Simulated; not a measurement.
**C3H9BOSi: density, localisation and related maps**

The calculation's input:

```
crystal:
  periodic: [false, false, false]
  atoms:
    - { symbol: B, position_ang: [-0.5364, -2.0785, 1.2532] }
    - { symbol: C, position_ang: [-0.8009, -0.6341, 0.5574] }
    - { symbol: C, position_ang: [0.0966, 0.0065, -0.2003] }
    - { symbol: C, position_ang: [1.5702, -0.5623, -0.4573] }
    - { symbol: Si, position_ang: [-0.2971, 1.6508, -0.9344] }
    - { symbol: O, position_ang: [-0.6309, 2.792, 0.3413] }
    - { symbol: H, position_ang: [-1.4331, -2.5078, 1.8797] }
    - { symbol: H, position_ang: [0.4706, -2.6081, 1.1295] }
    - { symbol: H, position_ang: [-1.7637, -0.1525, 0.7575] }
    - { symbol: H, position_ang: [1.4012, -1.5427, -0.96] }
    - { symbol: H, position_ang: [2.094, 0.1063, -1.0663] }
    - { symbol: H, position_ang: [2.0553, -0.7171, 0.5214] }
    - { symbol: H, position_ang: [0.7719, 2.1881, -1.7416] }
    - { symbol: H, position_ang: [-1.5099, 1.5295, -1.7589] }
    - { symbol: H, position_ang: [-1.5097, 2.4791, 0.7083] }
basis:
  gaussian: { orbitals: "6-31G" }
hamiltonian:
  xc: b3lyp
relax:
  f_tol: 0.02
  max_steps: 50
output:
  orbitals: {}
```

Command:

```sh
dft run input.yaml --threads 1 --pin off --max-ram 2048MiB --backend cpu --events-out ev --progress --plain --runs-dir out
```

The fields are those of the run's last geometry, not of the input's.

Level of theory: RKS B3LYP/6-31G.

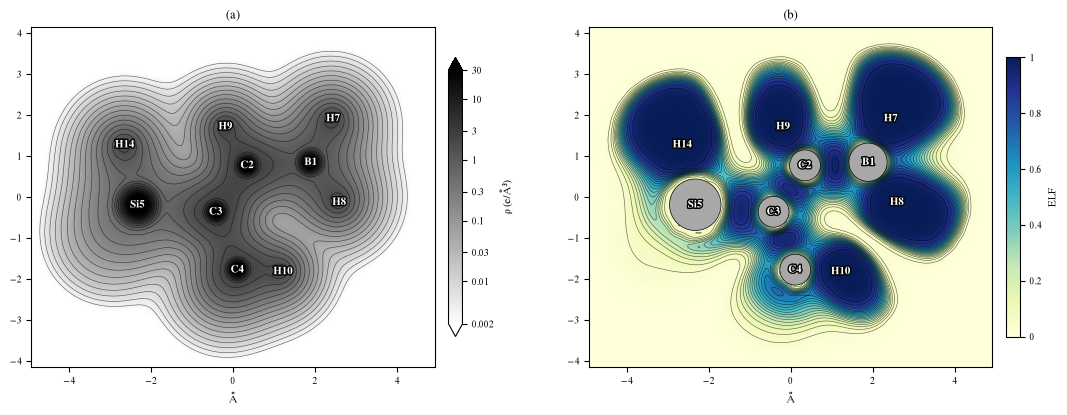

Figure 1. (a) electron density; (b) electron localisation function on the plane of atoms B1, C2 and H9. Grey discs cover the atomic cores in the ELF map.

Read the bonding off the picture.

The section cuts through B, C, Si and H sites.
C–C (1.37 Å): ρ is about 2.1 e/Å³ halfway; the ELF peaks at about 0.95 between the atoms; localised, covalent bonding.
C–B (1.54 Å): the density is about 1.4 e/Å³ at the midpoint; the ELF peaks at about 0.95 between the atoms; a covalent bond.
C–Si (1.92 Å): ρ at the midpoint is about 0.81 e/Å³; the ELF peaks at about 0.95 between the atoms: localised, covalent bonding.
C–C (1.51 Å): ρ is about 1.6 e/Å³ halfway; the ELF peaks at about 0.95 between the atoms, as expected for a covalent bond.
C–H (1.09 Å): ρ at the midpoint is about 1.9 e/Å³; the ELF climbs to about 1 towards the hydrogen, as it does in any bond to H: an ordinary covalent bond to hydrogen.

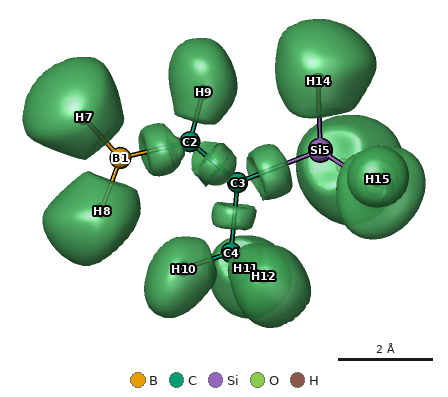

Figure 2. Isosurface of the electron localisation function at 0.75 (green), seen across its widest extent. Core shells and regions of very low density are left out.

What do the ELF domains correspond to?

The surface consists of one region between bonded B–C atoms (shared pairs), two regions between bonded C–C atoms (shared pairs), one region between bonded C–Si atoms (shared pairs), eight regions around hydrogen nuclei and one joined region spread over several atoms (H, O), in which their bonds and any lone pairs are merged.

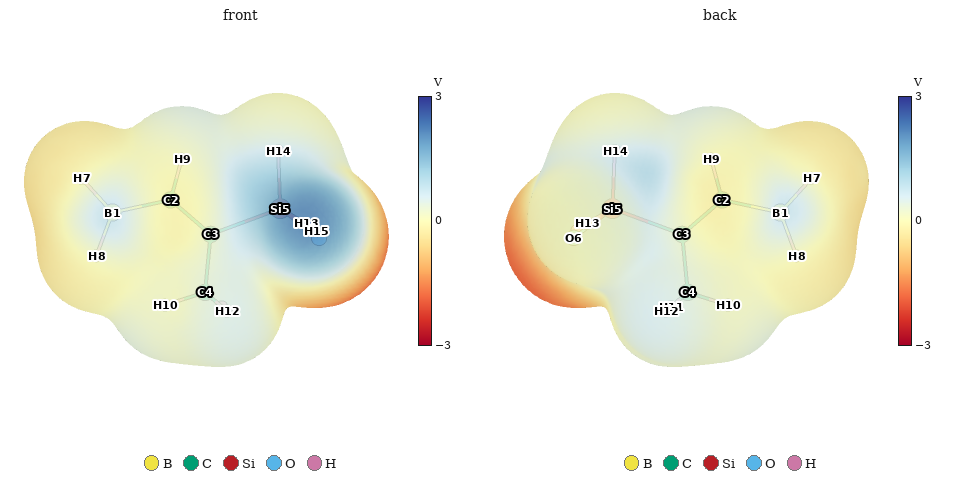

Figure 3. The molecular electrostatic potential painted on the density surface at 0.001 e/bohr³, seen from the front and from behind; red is negative and blue positive.

Which sites attract a positive test charge, and which a negative one?

A positive charge is drawn to the negative regions and a negative charge to the positive ones. The most negative region (about −1.8 V, or −42 kcal/mol for a unit charge) lies over O6, the most positive (about +2.1 V, or +48 kcal/mol for a unit charge) over H15. O6 is a likely acceptor of a hydrogen bond.

The B3LYP/6-31G relaxation behind this (15 atoms in its input) needed 4.2 min (wall time) on one thread of Arm Neoverse N1, with a peak memory of 0.19 GiB. The host was shared with other jobs. The program was a development build.
